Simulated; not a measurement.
## Band gap of TeWO (2H monolayer (Janus)) from density functionals to GW

Wanted: a ladder of band gaps for TeWO (2H monolayer (Janus)), cheapest first.

Method: density functionals, hybrids and G0W0, plane waves, PAW.

### Step 1. The starting structure

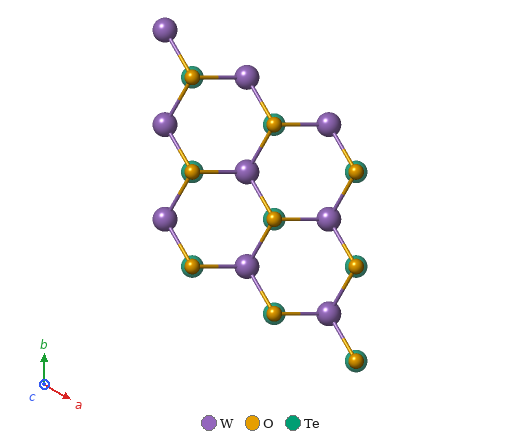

The starting structure, seen from above (tungsten purple, oxygen orange, tellurium teal). 3×3×1 cells are drawn.

The cell holds 3 atoms: 1 W, 1 O and 1 Te. Its edges and angles: a = 3.187 Å, b = 3.187 Å, c = 29.300 Å, α = 90.0°, β = 90.0°, γ = 120.0°. Vacuum lies along c.

The structure was relaxed with PBE. The runs that relaxed it are not among those shown. Spin-orbit coupling is left out unless a step names it. The Coulomb interaction is cut off across the vacuum.

### Step 2. PBE on the 9×9×1 mesh

The cheap functional maps the bands first; the places of the edges decide which points the dearer methods must see.

This step: DFT, PBE, plane waves, PAW; PAW set soft_1.

input.yaml reads:

```yaml
crystal:
  lattice:
    - [3.1874273731, 0.0, 0.0]
    - [-1.5937136866, 2.7603930778, 0.0]
    - [0.0, 0.0, 29.3]
  atoms:
    - { symbol: W, position: [0.3333333333, 0.6666666667, 0.5153992336] }
    - { symbol: O, position: [0.6666666667, 0.3333333333, 0.5520064464] }
    - { symbol: Te, position: [0.6666666667, 0.3333333333, 0.4479935536] }
  periodic: [true, true, false]
kpoints:
  mp_grid: { grid: [9, 9, 1] }
  band_path:
    path:
      - [0, 0, 0]
      - [0.5, 0, 0]
      - [0.3333333333333, 0.3333333333333, 0]
      - [0, 0, 0]
    npoints: 10
hamiltonian:
  xc: pbe
  pseudopotentials: { kind: paw, paw: { folder: soft_1 } }
scf:
  occupations: { method: fermi_dirac, width: 0.02 }
  n_extra_bands: 5
output:
  eigenvalues: true
  write_density: true
  write_potential: true
  elf: true
  volumetric_format: npy
```

Launch:

```console
> dft run input.yaml --threads 8 --pin off --max-ram 17510MiB --backend cpu --events-out ev --progress --plain --runs-dir out
```

Numbers of over 12 decimals in the logs are rounded to 6 here.

What it wrote:

```text
scf.n_extra_bands = 5 over 18 filled bands (N_el = 36.0): the run solves 23 bands
Engine: dft, aarch64-unknown-linux-gnu
Pseudopotentials: kind: paw
Pseudopotential: W, paw, valence charge 14, recommended cutoff 420 eV (normal), soft_1/W.paw
Pseudopotential: O, paw, valence charge 6, recommended cutoff 420 eV (normal), soft_1/O.paw
Pseudopotential: Te, paw, valence charge 16, recommended cutoff 420 eV (normal), soft_1/Te.paw
Functional definition: PBE
  parameter kappa = 0.804
  parameter beta = 0.066725
  exchange = pbe_x(kappa = kappa, mu = beta*pi^2/3)
  correlation = pbe_c(beta = beta)
Crystal: 3 atoms, lattice volume = 257.798 Å³
Basis set: ecut = 420 eV, 5113 PW (Γ)
Bands: 23, of which v1, the nominal top of the filled ones, is band 18 counted from 1 (17 counted from 0)
Symmetry: 6 space group operations
Space group: P3m1 (ITA 156), of the structure as read, at distance tolerance 6.4e-5 Å
k-points: 12 of 81 (time reversal used)
Non-local potential: W, projectors of the file, l = 0: 3, l = 1: 2, l = 2: 2, l = 3: 1
Non-local potential: O, projectors of the file, l = 0: 2, l = 1: 2, l = 2: 1
Non-local potential: Te, projectors of the file, l = 0: 2, l = 1: 2, l = 2: 2, l = 3: 1
PAW form: soft (Blöchl's): semilocal exchange-correlation on the pseudo side does not see the compensation charge
PAW one-centre angular grid: W, 590 points (default); XC on 64 Gauss nodes
PAW one-centre angular grid: O, 110 points (default); XC on 64 Gauss nodes
PAW one-centre angular grid: Te, 590 points (default); XC on 64 Gauss nodes
Initial density: superposition of atomic densities (neutral atoms: chi_scale 0, normalization atom)
Initial wavefunctions: pseudopotential atomic-orbital guess
Functional: x = pbe(κ = 0.804, μ = 0.219515), c = pbe(β = 0.066725)
SCF iter   1: F=—  HF=-17934.597031 eV  |F-HF|=—  |Δ(HF+E_count)|=         —  Δρ=4.79e-2  dr2=1.10e1  ethr=3.10e-3  ⟨swp⟩=16.5  Hψ=2452  notcnv=0
preconditioner: auto → Resta (q_TF=auto, 1.965 Å⁻¹)  ε∞=2.1  [insulator: Δε(μ)=1.801 eV  Ē_g=8.724 eV  σ=0.020 eV  W_gap=1.00  n_scr=18 (ndim 8)  ℏωp=9.3 eV  f_vac=0.764  D(μ)=0.00/eV (n_scr^D=0)  ε∞_Penn≈2.1  vacuum switching on, ρ_ref=5.5e-3 e/Å³]
SCF iter   2: F=—  HF=-17935.962870 eV  |F-HF|=—  |Δ(HF+E_count)|=    1.37e0  Δρ=7.06e-2  dr2=5.59e1  ethr=3.10e-3  ⟨swp⟩=6.7  Hψ=956  notcnv=0  defer=12  recentre
preconditioner: auto → LDOS  [insulator: Δε(μ)=0.115 eV  Ē_g=8.794 eV  σ=0.020 eV  W_gap=0.87  n_scr=18 (ndim 8)  ℏωp=9.8 eV  f_vac=0.767  D(μ)=0.40/eV (n_scr^D=4)  ε∞_Penn≈2.2  β→1.0]
SCF iter   3: F=—  HF=-17933.291474 eV  |F-HF|=—  |Δ(HF+E_count)|=    2.67e0  Δρ=2.54e-2  dr2=3.75e0  ethr=3.10e-3  ⟨swp⟩=5.8  Hψ=933  notcnv=0  defer=4
SCF iter   4: F=—  HF=-17932.808048 eV  |F-HF|=—  |Δ(HF+E_count)|=   4.83e-1  Δρ=5.82e-3  dr2=4.75e-1  ethr=3.10e-3  ⟨swp⟩=3.8  Hψ=603  notcnv=0  defer=12
SCF iter   5: F=—  HF=-17932.754171 eV  |F-HF|=—  |Δ(HF+E_count)|=   5.39e-2  Δρ=3.51e-3  dr2=4.43e-2  ethr=1.32e-3  ⟨swp⟩=3.5  Hψ=534  notcnv=0  defer=5
SCF iter   6: F=—  HF=-17932.750708 eV  |F-HF|=—  |Δ(HF+E_count)|=   3.46e-3  Δρ=8.15e-4  dr2=2.44e-3  ethr=1.23e-4  ⟨swp⟩=4.0  Hψ=632  notcnv=0  defer=5
SCF iter   7: F=—  HF=-17932.750526 eV  |F-HF|=—  |Δ(HF+E_count)|=   1.81e-4  Δρ=2.38e-4  dr2=1.01e-4  ethr=6.77e-6  ⟨swp⟩=4.3  Hψ=704  notcnv=0  defer=5
SCF iter   8: F=—  HF=-17932.750617 eV  |F-HF|=—  |Δ(HF+E_count)|=   9.03e-5  Δρ=7.27e-5  dr2=1.68e-5  ethr=2.82e-7  ⟨swp⟩=3.8  Hψ=705  notcnv=0  defer=5
SCF iter   9: F=—  HF=-17932.750520 eV  |F-HF|=—  |Δ(HF+E_count)|=   9.72e-5  Δρ=1.82e-5  dr2=9.53e-7  ethr=4.66e-8  ⟨swp⟩=3.1  Hψ=467  notcnv=0  defer=5
SCF iter  10: F=-17932.750521 eV  HF=-17932.750521 eV  |F-HF|=3.75e-8  |Δ(HF+E_count)|=   1.66e-6  Δρ=4.16e-6  dr2=3.83e-8  ethr=2.78e-10  ⟨swp⟩=11.0  Hψ=1758  notcnv=0
SCF 1 converged in 10 iterations: F = -17932.750521 eV  dr2 = 3.83e-8
[...]
NSCF: frozen V_eff on 31 k-points
WARN: The output density's exchange-correlation potential varies sharply where the density is thin. Do not read a vacuum level from v_tot or v_xc, or from such a field of the output density. On a cell that repeats whose density bears no net charge and no dipole along the vacuum's axis use v_es (v_loc + v_h of the components); under efield.dipole_correction with no amplitude use v_es + v_field, which holds any externa [...]
SCF converged after 10 iterations
Free energy (F): -17932.750521 eV
Harris-Foulkes:  -17932.750521 eV  (|F-HF|=3.75e-8)
Internal energy: -17932.750521 eV  (E = F + TS)
E sigma→0 (E₀):  -17932.750521 eV
Fermi energy:    -4.266610 eV
--- Per-component energies (eV) ---
  E_band       = -1048.887725
  E_kinetic    = 760.867173
  E_local      = -80082.694085  (includes V_loc(G=0)·N_el)
  E_nonlocal   = 93.848366
  E_hartree    = 39602.042434
  E_xc         = -460.874748
  E_vxc        = -423.578454  (∫ρ·V_xc dr)
  E_paw        = -13411.550134  (= ΣΔE_a)
  E_vpaw       = -601.407925  (= ΣTr[D̂ρ^β])
  E_aug_tail   = 0.000963  (compensation charges beyond the density's cutoff)
  E_ewald      = 35565.609510
  E_smearing   = -0.000000  (= −TS)
  E_closure    = -0.000000  (closes the sum)
  Σ components = -17932.750521   (vs F -17932.750521, Δ=0.00e0)
--- Band table (eV; the first three rows and the last of 12) ---
  k-point 0: bands = [... 14 lower, -8.9984, -5.7485, -5.7485, -4.5968, -2.4552 (-2.4552°), -2.4552 (-2.4552°), -2.2989 (-2.2991°), -1.2131, ... 1 higher]
  k-point 1: bands = [... 14 lower, -8.7748, -6.2902, -5.8885, -4.7445, -2.6774 (-2.6773°), -2.3410 (-2.3410°), -2.0774 (-2.0775°), -1.6711, ... 1 higher]
  k-point 2: bands = [... 14 lower, -8.4283, -7.7244, -6.0878, -5.3738, -3.3702, -2.4045, -2.1423 (-2.1423°), -1.2803, ... 1 higher]
  k-point 11: bands = [... 14 lower, -9.4809, -9.2679, -7.4673, -5.8658, -3.8359, -3.0157, -1.4271, -0.9878, ... 1 higher]
  ° read free of the cell's end (the report's vacuum.weakly_bound_levels)
```

Wall time 3.3 s (8 threads of Arm Neoverse V1, shared host); peak memory 0.66 GiB.

This step gave:

```yaml
filled_bands: 18
gap: 0.7011 eV
valence_top_at: Γ
conduction_bottom_at: k = (0.400, 0.000, 0.000)
least_direct_gap: 1.598 eV
cell_height: 29.30 Å
thickness_between_outer_atoms: 3.048 Å
ionisation_potential_top_face: 5.842 eV
electron_affinity_top_face: 5.141 eV
```

The gap is indirect, with the least direct gap 0.90 eV higher.

### Step 3. PBE+SOC on the 9×9×1 mesh

The many-body steps leave out spin-orbit coupling, so its effect is taken from a two-component run, with twice the bands.

This step: DFT, PBE with spin-orbit coupling, plane waves, PAW; PAW set soft_1.

input.yaml, the sections that differ from step 2:

```yaml
hamiltonian:
  xc: pbe
  pseudopotentials: { kind: paw_fr, paw: { folder: soft_1 } }
scf:
  occupations: { method: fermi_dirac, width: 0.02 }
  n_extra_bands: 10
magnetization:
  noncollinear: true
  spin_orbit: true
output:
  eigenvalues: true
# crystal, kpoints: as in step 2
```

What it wrote:

```text
[...]
non-collinear run that drives no moment, with spin-orbit: no starting moment large enough to seed its density (crystal.atoms[].spin), no starting occupations that ask for one, no magnetisation constraint and no magnetic field, so the semilocal B_xc is pinned to zero
Crystal: 3 atoms, lattice volume = 257.798 Å³
Basis set: ecut = 420 eV, 5113 PW (Γ)
Bands: 46, of which v1, the nominal top of the filled ones, is band 36 counted from 1 (35 counted from 0)
Symmetry: 6 space group operations + 6 with time reversal
[...]
k-points: 12 of 81 (time reversal used)
Projection manifold: j_resolved (fully-relativistic pseudo-atomic orbitals)
[...]
site 1: m = (+0.0000, +0.0000, +0.0000) μB, |m| = 0.0000 μB  (R = 0.88 Å)
  site 2: m = (+0.0000, +0.0000, +0.0000) μB, |m| = 0.0000 μB  (R = 1.11 Å)
Free energy (F): -17960.074628 eV
[...]
Internal energy: -17960.074628 eV  (E = F + TS)
E sigma→0 (E₀):  -17960.074628 eV
Entropy (-TS):   -0.000000 eV (-0.000 meV/atom)
Fermi energy:    -4.302475 eV
[...]
--- Band table (eV; the first three rows and the last of 12) ---
  k-point 0: bands = [... 32 lower, -5.7096, -5.7096, -4.5696, -4.5696, -2.4767 (-2.4767°), -2.4767 (-2.4767°), -2.4321 (-2.4321°), -2.4321 (-2.4321°), ... 6 higher]
  k-point 1: bands = [... 32 lower, -5.9354, -5.8484, -4.7219, -4.7218, -2.7960 (-2.7960°), -2.6521 (-2.6521°), -2.3537 (-2.3537°), -2.2721 (-2.2722°), ... 6 higher]
  k-point 2: bands = [... 32 lower, -6.1592, -6.0542, -5.3990, -5.2942, -3.5043, -3.2493, -2.4818, -2.4745, ... 6 higher]
  k-point 11: bands = [... 32 lower, -7.5187, -7.4528, -6.0273, -5.6782, -3.8737, -3.8534, -2.9837, -2.9712, ... 6 higher]
  ° read free of the cell's end (the report's vacuum.weakly_bound_levels)
[key lines of the parts left out:]
SCF converged after 11 iterations
Magnetization: |M| = 0.0000 μB,  M = (+0.0000, +0.0000, +0.0000) μB
```

Wall time 19 s (8 threads); peak memory 1.8 GiB.

This step gave:

```
filled bands                    : 36
gap                             : 0.5427 eV
valence top at                  : Γ
conduction bottom at            : k = (0.400, 0.000, 0.000)
least direct gap                : 1.378 eV
cell height                     : 29.30 Å
thickness between outer atoms   : 3.048 Å
ionisation potential (top face) : 5.814 eV
electron affinity (top face)    : 5.271 eV
```

The gap stands −0.16 eV against PBE.

### Step 4. r2SCAN on the 9×9×1 mesh

The meta-GGA depends on the orbitals through the kinetic-energy density, which usually opens the gap somewhat.

This step: DFT, r2SCAN, plane waves, PAW; PAW set soft_1.

input.yaml, the sections that differ from step 3:

```yaml
kpoints:
  mp_grid: { grid: [9, 9, 1] }
  band_path:
    path:
      - [0.0, 0.0, 0.0]
      - [0.5, 0.0, 0.0]
      - [0.3333333333, 0.3333333333, 0.0]
      - [0.4, 0.0, 0.0]
      - [0.1111111111, 0.4444444444, 0.0]
    npoints: 1
hamiltonian:
  xc: r2scan
  pseudopotentials: { kind: paw, paw: { folder: soft_1 } }
scf:
  occupations: { method: fixed }
  n_extra_bands: 5
# crystal, output: as in step 3
# magnetization: removed
```

What it wrote:

```text
[...]
Crystal: 3 atoms, lattice volume = 257.798 Å³
Basis set: ecut = 500 eV, 6545 PW (Γ), exchange–correlation on 96×96×864 points (64 copies of the dense FFT grid, shifted against one another)
Bands: 23, of which v1, the nominal top of the filled ones, is band 18 counted from 1 (17 counted from 0)
Symmetry: 6 space group operations
[...]
k-points: 12 of 81 (time reversal used)
[...]
k-point 1: bands = [... 14 lower, -9.1396, -6.5179, -6.1025, -4.9219, -2.6231 (-2.6231°), -2.3331 (-2.3331°), -1.8823 (-1.8824°), -1.5541, ... 1 higher]
  k-point 2: bands = [... 14 lower, -8.7787, -8.0271, -6.3186, -5.5606, -3.3734, -2.4353, -2.0827 (-2.0827°), -0.9916, ... 1 higher]
  k-point 11: bands = [... 14 lower, -9.8550, -9.6249, -7.8076, -6.0582, -3.9004, -3.0662, -1.4166, -0.9060, ... 1 higher]
  ° read free of the cell's end (the report's vacuum.weakly_bound_levels)
[key lines of the parts left out:]
SCF converged after 12 iterations
Free energy (F): -17960.963070 eV
Fermi energy:    -4.763026 eV
```

Run time: 5.1 s. Hardware: 8 threads; peak memory 1.1 GiB; 37 s of CPU time.

This step gave:

* gap: 0.8288 eV
* valence top at: Γ
* conduction bottom at: k = (0.400, 0.000, 0.000)
* least direct gap: 1.757 eV
* ionisation potential (top face): 6.077 eV
* electron affinity (top face): 5.248 eV

The gap stands +0.13 eV against PBE.

### Step 5. HSE06 on the 6×6×1 mesh

HSE06 mixes in a quarter of exact exchange at short range. Exchange couples all pairs of k points, which makes a full band path dear, so levels are read on the mesh and at chosen points.

This step: DFT, HSE06, plane waves, PAW; PAW set soft_1.

input.yaml: that of step 4 with these lines changed.

```diff
@@ -11,3 +11,3 @@
 kpoints:
-  mp_grid: { grid: [9, 9, 1] }
+  mp_grid: { grid: [6, 6, 1] }
   band_path:
@@ -21,3 +21,3 @@
 hamiltonian:
-  xc: r2scan
+  xc: hse06
   pseudopotentials: { kind: paw, paw: { folder: soft_1 } }
@@ -26,2 +26,3 @@
   n_extra_bands: 5
+  convergence: { dr2_threshold: 1.0e-10 }
 output:
```

What it wrote:

```text
[...]
davidson cushion auto → on  (no smearing: the cushion is to keep the highest requested band from converging to the state above it; pin scf.eigensolver.cushion to override)
Crystal: 3 atoms, lattice volume = 257.798 Å³
Basis set: ecut = 420 eV, 5113 PW (Γ)
Bands: 23, of which v1, the nominal top of the filled ones, is band 18 counted from 1 (17 counted from 0)
Symmetry: 6 space group operations
[...]
k-points: 7 of 36 (time reversal used)
[...]
k-point 0: bands = [... 14 lower, -9.9728, -6.2994, -6.2994, -5.0266, -2.1685, -2.1685, -2.1582, -1.1019, ... 1 higher]
  k-point 1: bands = [... 14 lower, -9.5286, -7.5990, -6.5677, -5.5281, -2.7497, -2.0947, -1.9749, -1.4873, ... 1 higher]
  k-point 2: bands = [... 14 lower, -10.5809, -8.8119, -6.7199, -6.4916, -3.7376, -2.4200, -1.5053, -0.4081, ... 1 higher]
  k-point 6: bands = [... 14 lower, -10.6589, -10.3493, -8.3086, -6.3895, -3.7238, -2.8925, -1.0628, -0.5216, ... 1 higher]
  the weakly bound empty levels are not read free of the cell's end (exact_exchange)
[key lines of the parts left out:]
Free energy (F): -17937.559678 eV
Fermi energy:    -5.026569 eV
```

It took 41 s on 8 threads; peak memory 3.4 GiB.

Numbers from this step:

```
gap                             : 1.239 eV
valence top at                  : Γ
conduction bottom at            : k = (0.400, 0.000, 0.000)
least direct gap                : 2.265 eV
ionisation potential (top face) : 6.414 eV
electron affinity (top face)    : 5.175 eV
```

The gap stands +0.54 eV against PBE.

### Step 6. PBE0 on the 6×6×1 mesh

PBE0 differs from HSE06 by long-range exchange, so the pair shows what that tail is worth.

This step: DFT, PBE0, plane waves, PAW; PAW set soft_1.

input.yaml: that of step 5 with these lines changed.

```diff
@@ -21,3 +21,3 @@
 hamiltonian:
-  xc: hse06
+  xc: pbe0
   pseudopotentials: { kind: paw, paw: { folder: soft_1 } }
@@ -26,4 +26,7 @@
   n_extra_bands: 5
-  convergence: { dr2_threshold: 1.0e-10 }
 output:
   eigenvalues: true
+  write_density: true
+  write_potential: true
+  elf: true
+  volumetric_format: npy
```

What it wrote:

```text
[...]
Crystal: 3 atoms, lattice volume = 257.798 Å³
Basis set: ecut = 420 eV, 5113 PW (Γ)
Bands: 23, of which v1, the nominal top of the filled ones, is band 18 counted from 1 (17 counted from 0)
Symmetry: 6 space group operations
[...]
k-points: 7 of 36 (time reversal used)
[...]
k-point 0: bands = [... 14 lower, -10.3817, -6.6600, -6.6600, -5.3692, -1.8859, -1.8127, -1.8127, -0.9660, ... 1 higher]
  k-point 1: bands = [... 14 lower, -9.9305, -7.9720, -6.9268, -5.8835, -2.4091, -1.7394, -1.6235, -1.2086, ... 1 higher]
  k-point 2: bands = [... 14 lower, -10.9848, -9.2000, -7.0769, -6.8711, -3.3887, -2.0659, -1.1305, -0.0230, ... 1 higher]
  k-point 6: bands = [... 14 lower, -11.0604, -10.7470, -8.6844, -6.7533, -3.3786, -2.5382, -0.6786, -0.1347, ... 1 higher]
  the weakly bound empty levels are not read free of the cell's end (exact_exchange)
[key lines of the parts left out:]
Free energy (F): -17934.316928 eV
Fermi energy:    -5.369189 eV
```

The job ended after 39 s (8 threads; peak memory 3.3 GiB; 4.6 min of CPU time).

This step gave:

| Item | Value |
| --- | --- |
| gap | 1.934 eV |
| valence top at | Γ |
| conduction bottom at | k = (0.400, 0.000, 0.000) |
| least direct gap | 2.950 eV |
| ionisation potential (top face) | 6.770 eV |
| electron affinity (top face) | 4.836 eV |

The gap stands +1.23 eV against PBE.

(Part 1 of 2 ends here.)

[Paths, hosts, dates, memory and timing lines, banners, echoed tables and standing remarks are left out of the program output.]

[Logs are printed without paths, hosts, clocks, repeated set-up lines and the standing remarks that a program may print on its own settings, such as how far it seeks lower states.]

[Runs of the session that timed out or met a known fault of the program may be left out.]

[Cells called generated may have been cut or substituted from an entry of the Crystallography Open Database or the Materials Project.]

[Hosts, paths, dates, database ids (printed as entryN), source tags and the programs' standing remarks are cut or masked in the printed files.]
